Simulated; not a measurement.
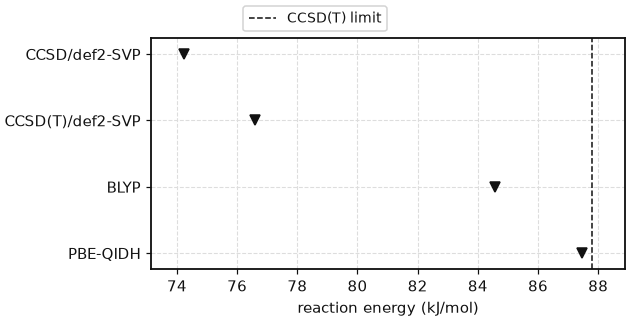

Electronic reaction energy of SiH₂OBrCl (O[SiH](Cl)Br) + H₂ ([H][H]) → SiH₂BrCl (Cl[SiH2]Br) + H₂O (O) (SMILES in brackets) at several levels (functionals in def2-TZVPP unless a basis is named), isolated molecules at PBE0-D4 triple-zeta geometries, minima by their frequencies, no zero-point or thermal terms. The line is frozen-core CCSD(T) at the basis limit (MP2 extrapolated from triple and quadruple zeta, plus CCSD(T) less MP2 in a smaller set). PBE-QIDH holds a correlation term that converges slowly with the basis, so part of the distance to the limit is basis error. No dispersion term is added to PBE-QIDH. The distance of CCSD/def2-SVP and CCSD(T)/def2-SVP to the limit includes basis error.

> What do zero-point energy and temperature add?

Zero-point change 13.7 kJ/mol; at 298.15 K and 1 bar the CCSD(T) limit plus thermal terms gives an enthalpy of reaction of 99.2 and a free energy of 90.2 kJ/mol (harmonic PBE0-D4 modes, ideal gas).

> What range do the values span, the line included?

From 74.2 kJ/mol (CCSD/def2-SVP) to 87.8 kJ/mol (CCSD(T) limit).

Caveats: no scalar relativity up to krypton; outer-core shells are correlated without core-valence functions, which makes the correlated values less sure.
